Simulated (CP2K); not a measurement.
# BGeH5 (SMILES [BH2][GeH3]): IPEA1-xTB

Aim: the vertical ionisation energy of BGeH5 at IPEA1-xTB, from 2 runs. 

The calculation is run with CP2K 2026.2.

3 further runs of the same task are left out: 1 that didn't finish, 2 set aside as unsound or not needed.

**1. The structure to begin with**

BGeH5: 7 atoms, total charge 0, spin state singlet. SMILES: `[BH2][GeH3]`. Geometry: relaxed at PBE0-D4/def2-TZVP.

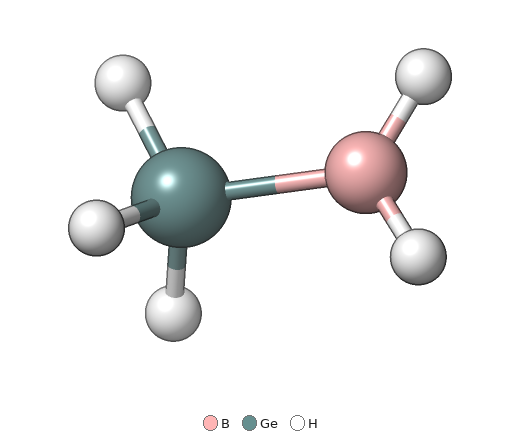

The structure, seen from a chosen angle (boron pink, germanium teal, hydrogen white).

**2. The energy at IPEA1-xTB**

File gas.inp:

```
&GLOBAL
    PROJECT_NAME gas
    RUN_TYPE ENERGY
    PRINT_LEVEL MEDIUM
&END

&FORCE_EVAL
    METHOD Quickstep
    &DFT
        &QS
            METHOD XTB
            EPS_DEFAULT 1.0E-10
            &XTB
                GFN_TYPE TBLITE
                &TBLITE
                    METHOD IPEA1
                &END
                CHECK_ATOMIC_CHARGES F
            &END
        &END
        &POISSON
            PERIODIC NONE
            POISSON_SOLVER ANALYTIC
        &END
        ! SCF settings
        &SCF
            SCF_GUESS ATOMIC
            EPS_SCF 1.0E-06
            MAX_SCF 150
            ADDED_MOS 2
            &DIAGONALIZATION
                ALGORITHM STANDARD
            &END
            &MIXING
                METHOD DIRECT_P_MIXING
                ALPHA 0.4
            &END
        &END
        ! extra output
        &PRINT
            &MOMENTS
                PERIODIC F
                REFERENCE COM
                MAX_MOMENT 1
            &END
            &MO ON
                ENERGIES T
                OCCUPATION_NUMBERS T
                NDIGITS 6
                &EACH
                    QS_SCF 0
                &END
                ADD_LAST NUMERIC
            &END
            &HIRSHFELD OFF
            &END
        &END
    &END
    ! atoms, cell and kinds
    &SUBSYS
        ! vacuum box
        &CELL
            ABC 14.5 15.4 14.4
            PERIODIC NONE
        &END
        &COORD
            UNIT bohr
            B      0.0141729    -2.3050879     0.5066356
            Ge     0.0924076     1.4855137    -0.3465758
            H     -1.9736300    -3.3724052     0.5911063
            H      1.8853798    -3.4946705     0.9233202
            H     -1.1359144     1.9269537    -2.9521302
            H     -1.5114030     2.9596891     1.5886928
            H      2.7448272     2.6715058    -0.3974094
        &END
        &TOPOLOGY
            &CENTER_COORDINATES
            &END
        &END
    &END
&END
```

The run is started by

```console
$ OMP_NUM_THREADS=1 cp2k.psmp gas.inp > gas.out
```

The log of the run:

```text
CP2K| version string:                                       CP2K version 2026.2
[...]
 GLOBAL| Method name                                                        CP2K
[...]
 GLOBAL| Run type                                                         ENERGY
[...]
                             - Atoms:                                          7
[...]
                             - Spherical basis functions:                     24
[...]
 Number of electrons:                                                         12
[...]
  *** SCF run converged in    12 steps ***
[...]
  Fermi energy:                                                -0.43490749695695
[...]
 TB_DIPOLE| Moment [Debye]         -0.20453540      -1.38607406       0.29572328
 TB_DIPOLE| Derivative [a.u.]       0.00000000       0.00000000       0.00000000
[...]
 ENERGY| Total FORCE_EVAL ( QS ) energy [hartree]             -6.612371724699138
[...]
```

Run time: 1.1 s. Hardware: 1 thread of Intel Xeon Platinum 8488C (Sapphire Rapids), shared host; peak memory 0.19 GiB.

**3. The doublet cation, same level**

File run.inp:

```
&force_eval
   method QUICKSTEP
   &dft
      charge 1
      multiplicity 2
      lsd T
      &qs
         method XTB
         eps_default 1.0E-10
         &xtb
            gfn_type TBLITE
            &tblite
               method IPEA1
            &end tblite
            check_atomic_charges F
         &end xtb
      &end qs
      &poisson
         periodic NONE
         poisson_solver ANALYTIC
      &end poisson
      &scf
         scf_guess ATOMIC
         eps_scf 1.0E-06
         max_scf 150
         added_mos 4
         &diagonalization
            algorithm STANDARD
         &end diagonalization
         &mixing
            method DIRECT_P_MIXING
            alpha 0.4
         &end mixing
      &end scf
      &print
         &moments
            periodic F
            reference COM
            max_moment 1
         &end moments
         &mo ON
            energies T
            occupation_numbers T
            ndigits 6
            &each
               qs_scf 0
            &end each
            add_last NUMERIC
         &end mo
         &hirshfeld OFF
         &end hirshfeld
      &end print
   &end dft
   &subsys
      &cell
         abc [angstrom] 14.5 15.4 14.4
         periodic NONE
      &end cell
      &coord
         UNIT bohr
         B      0.0141729    -2.3050879     0.5066356
         Ge     0.0924076     1.4855137    -0.3465758
         H     -1.9736300    -3.3724052     0.5911063
         H      1.8853798    -3.4946705     0.9233202
         H     -1.1359144     1.9269537    -2.9521302
         H     -1.5114030     2.9596891     1.5886928
         H      2.7448272     2.6715058    -0.3974094
      &end coord
      &topology
         &center_coordinates
         &end center_coordinates
      &end topology
   &end subsys
&end force_eval

&global
   project run
   run_type ENERGY
   print_level MEDIUM
&end global
```

The run is started by

```console
$ OMP_NUM_THREADS=1 cp2k.psmp -i run.inp -o run.out
```

The log of the run:

```text
CP2K| version string:                                       CP2K version 2026.2
[...]
 GLOBAL| Method name                                                        CP2K
[...]
 GLOBAL| Run type                                                         ENERGY
[...]
                             - Atoms:                                          7
[...]
                             - Spherical basis functions:                     24
[...]
 Number of electrons:                                                          6
[...]
  *** SCF run converged in    22 steps ***
[...]
  Fermi energy:                                                -0.70261342863135
[...]
 TB_DIPOLE| Moment [Debye]         -0.38108746      -3.51297981       0.76235247
 TB_DIPOLE| Derivative [a.u.]       0.00000000       0.00000000       0.00000000
[...]
 ENERGY| Total FORCE_EVAL ( QS ) energy [hartree]             -5.999643738005117
[...]
```

Run time: 1.2 s. Hardware: 1 thread of Intel Xeon Platinum 8488C (Sapphire Rapids), shared host; peak memory 0.19 GiB.

**4. What came out**

At IPEA1-xTB:

| quantity | value |
| --- | --- |
| singlet BGeH5: total energy | -6.61237 Eh |
| singlet BGeH5: dipole moment (from atomic charges alone) | 1.43 D |
| singlet BGeH5: HOMO energy | -14.37 eV |
| singlet BGeH5: LUMO energy | -10.92 eV |
| singlet BGeH5: HOMO–LUMO gap | 3.45 eV |
| doublet cation: total energy | -5.99964 Eh |
| doublet cation: HOMO energy (highest over α and β) | -19.19 eV |
| doublet cation: LUMO energy (lowest over α and β) | -19.04 eV |
| vertical ionisation energy (to the doublet cation) | 16.673 eV |

What this shows: Removing an electron at fixed nuclei costs 16.67 eV (384 kcal/mol). xTB total energies overstate such differences by several eV unless an empirical shift is taken off; none is applied here. The dipole (singlet BGeH5) comes from point charges on the atoms alone, without atomic dipoles, so it is partial.
